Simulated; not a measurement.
# Ca(100) slab, 3 layers: phonons and vibrational spectra, part 2 of 2

Task: relax Ca(100) slab, 3 layers, then find its harmonic phonons.

DFT PBE, scalar-relativistic, plane waves, PAW.

So far. Step 3 (Tight relaxation): The largest force component left is 0.38 meV/Å, within the tolerances set.

## Step 4: Linear response at the zone centre

The zone centre comes first: it holds the modes that light can see, as far as symmetry allows. No field response is asked, since the mesh shows no gap.

Contents of input.yaml:

```yaml
crystal:
  lattice:
    - [2.6995633856, 2.6995633856, 0.0]
    - [-2.6995633856, 2.6995633856, 0.0]
    - [0.0, 0.0, 34.800026]
  atoms:
    - { symbol: Ca, position: [0.0, 0.0, 0.1869369891] }
    - { symbol: Ca, position: [0.5, 0.5, 0.2658043991] }
    - { symbol: Ca, position: [0.0, 0.0, 0.3446718091] }
  periodic: [true, true, false]
kpoints:
  mp_grid: { grid: [12, 12, 1] }
hamiltonian:
  xc: pbe
scf:
  occupations: { method: methfessel_paxton, width: 0.15 }
output:
  eigenvalues: true
phonons:
  method: dfpt
```

Command:

```
$ dft run input.yaml --threads 8 --pin off --max-ram 14336MiB --backend cpu --events-out ev --progress --plain --runs-dir out
```

Numbers of over 12 decimals in the logs are rounded to 6 here.

The program printed:

```text
Warning: crystal.symmetry: narrowed to the stabiliser of the run's FFT grids — unitary ops 16 → 8. A phonons.method: dfpt run fills in the rows of the dynamical matrix that it does not solve by its symmetry operations, which is exact only for operations that map its FFT grids onto themselves: filled in by any other, the frequencies could depend on the order in which like atoms are typed, or, by more than the grids' own error, on where the crystal sits among the grids' points. Excluded: 8 operations. The run can therefore solve more perturbations, solve them on more k-points, or both, and cost more. [rest of the remark cut]
[...]
Crystal: 3 atoms, lattice volume = 507.220 Å³
Basis set: ecut = 420 eV, 9909 PW (Γ), exchange–correlation on 54×54×480 points (8 copies of the dense FFT grid, shifted against one another)
Bands: 19, of which v1, the nominal top of the filled ones, is band 15 counted from 1 (14 counted from 0)
Symmetry: 16 space group operations
k-points: 43 of 144 (irreducible under 2 space group operations, time reversal used)
[...]
SCF iter   1: F=—  HF=-5449.731511 eV  |F-HF|=—  |Δ(HF+E_count)|=         —  Δρ=1.30e-3  dr2=9.80e-2  ethr=1.77e-3  ⟨swp⟩=17.8  Hψ=18270  notcnv=0
automatic band count: the SCF goes on with 23 bands, as 19 were too few: they end inside the smearing window of the response
[...]
SCF iter   2: F=—  HF=-5449.722651 eV  |F-HF|=—  |Δ(HF+E_count)|=   8.86e-3  S|Δr|=    0.00e0  Δρ=6.13e-4  dr2=8.64e-3  ethr=3.27e-4  ⟨swp⟩=2.1  Hψ=1714  notcnv=0  defer=16
[...]
SCF iter  10: F=-5449.721783 eV  HF=-5449.721783 eV  |F-HF|=1.36e-11  |Δ(HF+E_count)|=  3.71e-10  S|Δr|=    0.00e0  Δρ=1.06e-8  dr2=7.43e-13  ethr=1.00e-12  ⟨swp⟩=20.3  Hψ=7559  notcnv=0
SCF 1 converged in 10 iterations: F = -5449.721783 eV  dr2 = 7.43e-13
[...]
DFPT response loops at Γ: preconditioner auto → none (partly filled bands, converged f_vac=0.684); β = 0.50; Broyden in place of MSR1
SCF converged after 10 iterations
[...]
Free energy (F): -5449.721783 eV
[...]
Internal energy: -5449.721337 eV  (E = F + TS)
E sigma→0 (E₀):  -5449.721671 eV
Entropy (-TS):   -0.000446 eV (-0.149 meV/atom)
Fermi energy:    -2.714091 eV
[...]
--- Band table (eV; the first three rows and the last of 43) ---
  k-point 0: bands = [... 11 lower, -25.4603, -6.4871, -5.5066, -4.1226, -2.4258, -2.1788, -2.0886, -1.7158 (-1.7158°), ... 4 higher]
  k-point 1: bands = [... 11 lower, -25.4598, -6.4052, -5.4284, -4.0500, -2.3948, -2.1442, -2.0782, -1.7113 (-1.7113°), ... 4 higher]
  k-point 2: bands = [... 11 lower, -25.4585, -6.1637, -5.1993, -3.8394, -2.3126, -2.1514, -1.9839, -1.7290, ... 4 higher]
  k-point 42: bands = [... 11 lower, -25.4991, -2.9991, -2.9403, -2.6372, -2.1956, -2.1956, -1.9714, -1.9714, ... 4 higher]
  ° read free of the cell's end (the report's vacuum.weakly_bound_levels)
--- Phonons (Γ-DFPT): 6 representative perturbations + reference, on 43 of 144 k-points (Σ response iterations 32) ---
  ASR residual: 6.161e-5 → 0.000e0 eV/Å²; symmetrization residual: 8.438e-6 eV/Å²
  The last average, over the group as it would stand without the narrowing to the FFT grids, took up to 2.682e-7 eV/Å² of the zone centre's force constants
  ASR residual per site (eV/Å²): 2.04e-5 6.16e-5 2.05e-5
  Γ frequencies (cm⁻¹): 0.00 0.00 0.00 67.10 67.10 88.32 115.12 115.12 154.27
  non-analytic LO–TO correction: not included (Born effective charges unavailable; polar crystals: no LO–TO splitting at Γ)
```

Run time: 52 s. Hardware: 8 threads of Arm Neoverse V2, shared host; peak memory 2.1 GiB.

In the SCF lines HF is the Harris–Foulkes energy and dr2 the Hartree energy of the density residual, in eV; the loop may stop once dr2 is under the threshold and the program's other checks hold. Hψ counts applications of the Hamiltonian.

Numbers from this step:

```yaml
sum_rule_residual_before_enforcement: 6.16e-5 eV/Å²
point_group: 4/mmm
highest_optical_mode_at_the_zone_centre_no_lo_to_term: 154.3 cm⁻¹
lowest_optical_zone_centre_mode: 67.1 cm⁻¹
```

Patterns of degenerate modes are one choice out of their space. Modes at Γ:

| mode | frequency (cm⁻¹) | symmetry |
| --- | --- | --- |
| 1 | 0.0 | acoustic |
| 2 | 0.0 | acoustic |
| 3 | 0.0 | acoustic |
| 4 | 67.1 | Eg |
| 5 | 67.1 | Eg |
| 6 | 88.3 | A1g |
| 7 | 115.1 | Eu |
| 8 | 115.1 | Eu |
| 9 | 154.3 | A2u |

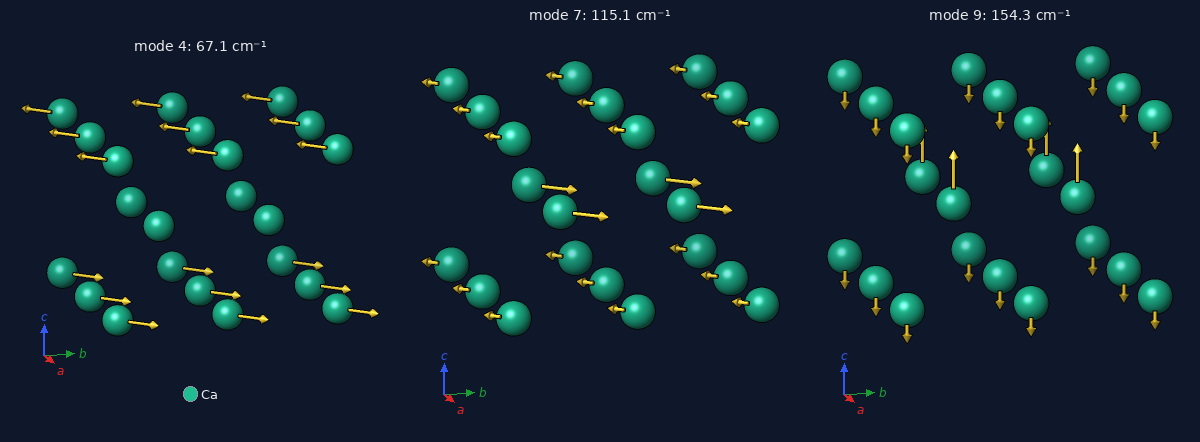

Displacement patterns of modes 4, 7 and 9 at Γ; arrows are exaggerated. 2×2×1 cells are drawn. Some periodic images of atoms are drawn too.

Before it was imposed, the acoustic sum rule was missed by 6.2e-5 eV/Å². Small misses are needed for a sound result but don't prove that mesh and cutoff are converged. The lowest optical mode is real, 67.1 cm⁻¹.

## Step 5: The dispersion

Stability and thermal properties need the whole zone. Linear response on a 4×4×1 q mesh gives force constants as far as a supercell of that size would.

input.yaml: that of step 4 with these lines changed.

```diff
@@ -20 +20,6 @@
   method: dfpt
+  qmesh: [4, 4, 1]
+  temperatures: { t_max: 1000, t_step: 50 }
+  qpath:
+    path: [[0.0, 0.0, 0.0], [0.0, 0.5, 0.0], [0.5, 0.5, 0.0], [0.0, 0.0, 0.0]]
+    npoints: 10
```

The program printed:

```text
[...]
Crystal: 3 atoms, lattice volume = 507.220 Å³
Basis set: ecut = 420 eV, 9909 PW (Γ), exchange–correlation on 54×54×480 points (8 copies of the dense FFT grid, shifted against one another)
Bands: 19, of which v1, the nominal top of the filled ones, is band 15 counted from 1 (14 counted from 0)
Symmetry: 16 space group operations
k-points: 28 of 144 (irreducible under 8 space group operations)
[...]
SCF iter   1: F=—  HF=-5449.731411 eV  |F-HF|=—  |Δ(HF+E_count)|=         —  Δρ=1.30e-3  dr2=9.79e-2  ethr=1.77e-3  ⟨swp⟩=18.4  Hψ=11819  notcnv=0
[...]
SCF iter  10: F=-5449.721783 eV  HF=-5449.721783 eV  |F-HF|=2.55e-11  |Δ(HF+E_count)|=  4.20e-10  S|Δr|=    0.00e0  Δρ=9.64e-9  dr2=6.37e-13  ethr=1.00e-12  ⟨swp⟩=20.6  Hψ=4840  notcnv=0
SCF 1 converged in 10 iterations: F = -5449.721783 eV  dr2 = 6.37e-13
[...]
phonons: the bands overlap, so this run is a metal and interpolates without the dipole-dipole term. If the crystal is really an insulator or semiconductor, its LO-TO splitting is missing
NSCF: frozen V_eff on 28 k-points
[...]
DFPT response loops at q = (0, 0, 0) (fractional): preconditioner auto → none (partly filled bands, converged f_vac=0.684); β = 0.50; Broyden in place of MSR1
[...]
SCF converged after 10 iterations
[...]
Free energy (F): -5449.721783 eV
[...]
Internal energy: -5449.721337 eV  (E = F + TS)
E sigma→0 (E₀):  -5449.721671 eV
Entropy (-TS):   -0.000446 eV (-0.149 meV/atom)
Fermi energy:    -2.714091 eV
[...]
--- Band table (eV; the first three rows and the last of 28) ---
  k-point 0: bands = [... 11 lower, -25.4603, -6.4871, -5.5066, -4.1226, -2.4258, -2.1788, -2.0886, -1.7158 (-1.7158°), ... 4 higher]
  k-point 1: bands = [... 11 lower, -25.4598, -6.4052, -5.4284, -4.0500, -2.3948, -2.1442, -2.0782, -1.7113 (-1.7113°), ... 4 higher]
  k-point 2: bands = [... 11 lower, -25.4585, -6.1637, -5.1993, -3.8394, -2.3126, -2.1514, -1.9839, -1.7290, ... 4 higher]
  k-point 27: bands = [... 11 lower, -25.4991, -2.9991, -2.9403, -2.6372, -2.1956, -2.1956, -1.9714, -1.9714, ... 4 higher]
  ° read free of the cell's end (the report's vacuum.weakly_bound_levels)
--- Phonons (Γ-DFPT): 6 representative perturbations + reference (Σ response iterations 34) ---
  ASR residual: 1.928e-5 → 0.000e0 eV/Å²; symmetrization residual: 2.188e-6 eV/Å²
[...]
ASR residual per site (eV/Å²): 4.67e-6 1.93e-5 5.08e-6
  Γ frequencies (cm⁻¹): 0.00 0.00 0.00 67.10 67.10 88.32 115.12 115.12 154.27
--- Phonons (arbitrary-q DFPT): 6 irreducible q on the 4×4×1 mesh ---
  q = [0.0000, 0.0000, 0.0000] (star 1, of the zone-centre solve; hermiticity 1.87e-6, symmetrization 2.57e-13, taken by the last average 2.99e-7): 0.00 0.00 0.00 67.10 67.10 88.32 115.12 115.12 154.27
  q = [0.0000, 0.2500, 0.0000] (star 4, 6 solved perturbations in 684 linear systems a pass and spin channel, the states on 144 of 144 k-point pairs; hermiticity 3.90e-6, symmetrization 9.82e-9, taken by the last average 6.35e-7): 8.15 51.68 52.24 69.79 99.47 105.01 106.27 137.71 150.98
[...]
q = [0.2500, 0.2500, 0.0000] (star 4, 9 solved perturbations on 78 of 144 k-point pairs; hermiticity 2.94e-6, symmetrization 8.99e-9, taken by the last average 4.23e-7): 64.78 67.83 101.01 101.19 101.79 119.62 129.54 143.21 144.64
[...]
sum rule: each row above includes the acoustic sum rule's correction from the zone centre's row sums; it moved no ω² by more than (0.36 cm⁻¹)²
  mesh force constants: q→R imaginary residual 1.67e-18; ASR residual 1.928e-5 → 0.000e0 eV/Å²; symmetrization residual 6.661e-16 eV/Å²
  interpolated dispersion: 31 rows × 9 modes
  density of states and harmonic sums: on the 16×16×1 q-mesh, interpolated from the force constants of a 4×4×1 supercell (no non-analytic term)
  largest difference from the sums on the solved wave vectors: F 2.84e-2 eV, S 4.22e-5 and C_V 1.38e-5 eV/K
  zero-point energy: 0.058583 eV/cell   skipped modes (ω ≤ 0): 4, of them read as no rigid motion or as one in doubt: 1 (1.562e-2 modes/cell left out, lowest -0.67 cm⁻¹)   left out of the sums: 3.04e-3 of the cell's modes: C_V's classical limit lies that fraction below 3 k_B per atom; for a crystal, a wire or a layer, F and S can be off by more, and a phonons.interpolated_qmesh denser along its periods is the remedy for the sampling
```

Elapsed: 8.6 min, on 8 threads; peak memory 4.1 GiB; 66 min of CPU time.

This step gave:

- sum-rule residual before enforcement: 1.93e-5 eV/Å²
- lowest frequency on the path: -0.5814 cm⁻¹
- highest frequency on the path or at a solved wavevector: 171 cm⁻¹
- lowest mode on the q mesh (acoustic modes at Γ apart): 8.15 cm⁻¹

Frequencies (cm⁻¹) solved at each irreducible wavevector; negative means imaginary. Frequencies by wavevector, by row:

| q in reciprocal lattice units | star | mode 1 | mode 2 | mode 3 | mode 4 | mode 5 | mode 6 | mode 7 | mode 8 | mode 9 |
| --- | --- | --- | --- | --- | --- | --- | --- | --- | --- | --- |
| 0 0 0 | 1 | 0 | 0 | 0 | 67.1 | 67.1 | 88.3 | 115.1 | 115.1 | 154.3 |
| 0 0.25 0 | 4 | 8.2 | 51.7 | 52.2 | 69.8 | 99.5 | 105 | 106.3 | 137.7 | 151 |
| 0 -0.5 0 | 2 | 26.3 | 31.5 | 74.9 | 75.6 | 99.5 | 108 | 137.5 | 153.6 | 157.2 |
| 0.25 0.25 0 | 4 | 64.8 | 67.8 | 101 | 101.2 | 101.8 | 119.6 | 129.5 | 143.2 | 144.6 |
| 0.25 -0.5 0 | 4 | 75.8 | 96 | 110.9 | 114.2 | 118.3 | 120 | 152.8 | 153.6 | 160.9 |
| -0.5 -0.5 0 | 1 | 82 | 95.4 | 130 | 142.5 | 142.5 | 155.2 | 155.2 | 171 | 171 |

Interpolated from a 4×4×1 q mesh. The phonon branches at the labelled points (cm⁻¹):

```csv
point,branch 1,branch 2,branch 3,branch 4,branch 5,branch 6,branch 7,branch 8,branch 9
Γ,0,0,0,67,67,88,115,115,154
X,26,32,75,76,100,108,138,154,157
M,82,95,130,142,142,155,155,171,171
Γ,0,0,0,67,67,88,115,115,154
```

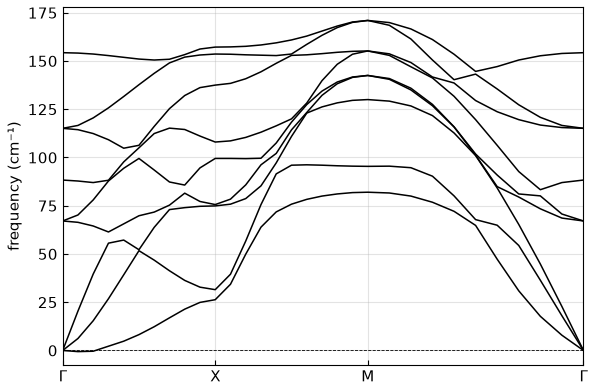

Phonon branches along the path.

The phonon density of states has structure finer than the step of the table below, so its rows give means over 10 cm⁻¹, whole bins alone (the curve runs from -1 to 171 cm⁻¹). Peaks (cm⁻¹: height): 75.0: 0.0884, 95.0: 0.129, 115.0: 0.121, 153.0: 0.194.

Tetrahedra on a 16×16×1 mesh, mean over bins of 2 cm-1. Interpolated from a 4×4×1 q mesh. The phonon density of states by wavenumber; means over each step:

```
wavenumber (cm⁻¹)  phonon density of states (1/cm⁻¹/cell)
               10                                 0.00764
               20                                  0.0136
               30                                  0.0202
               40                                  0.0236
               50                                  0.0298
               60                                  0.0361
               70                                  0.0799
               80                                  0.0754
               90                                  0.0758
              100                                  0.0617
              110                                  0.0718
              120                                  0.0842
              130                                  0.0647
              140                                  0.0644
              150                                   0.133
              160                                  0.0431
```

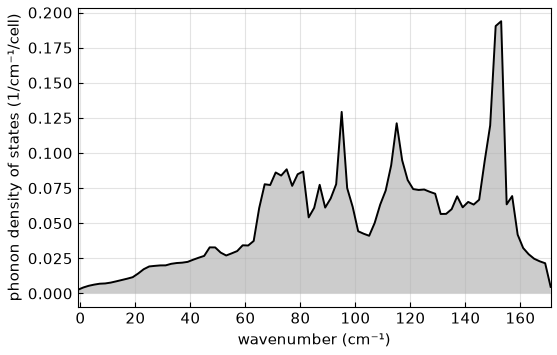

Phonon density of states against wavenumber.

Symmetry leaves 6 wavevectors to solve. The lowest mode among them, the acoustic zeros apart, lies at q = (0, 0.25, 0) and is real, 8.2 cm⁻¹.

## Step 6: What came out

```yaml
space_group_after_relaxation_within_0p01_a: P4/mmm
area_per_atom: 4.86 Å²
electronic_character: no gap on this mesh
highest_optical_mode_at_the_zone_centre_no_lo_to_term: 154 cm⁻¹
lowest_optical_zone_centre_mode: 67.1 cm⁻¹
lowest_mode_on_the_q_mesh_acoustic_modes_at_gamma_apart: 8.2 cm⁻¹
highest_frequency_on_the_path_or_at_a_solved_wavevector: 171 cm⁻¹
imaginary_modes_on_the_4x4x1_q_mesh: none
```

The structure is a minimum as far as tested: no mode is imaginary at the 6 irreducible wavevectors of the 4×4×1 mesh, and the softest away from the acoustic zeros lies at 8 cm⁻¹. The optical modes at Γ span 67 to 154 cm⁻¹. With no gap, or one that is small against the smearing, the frequencies hang on the k mesh and the smearing, most of all near Kohn anomalies. In a sheet or slab the interpolated bending branch near Γ is rough, since the rotational sum rule isn't imposed. The starting cell was built on a prototype and not taken from a measurement. These are harmonic frequencies at zero temperature: anharmonic shifts, linewidths and thermal expansion are left out.

[Logs are printed without paths, hosts, clocks, repeated set-up lines and the standing remarks that a program may print on its own settings, such as how far it seeks lower states.]

[Hosts, paths, dates, database ids (printed as entryN), source tags and the programs' standing remarks are cut or masked in the printed files.]
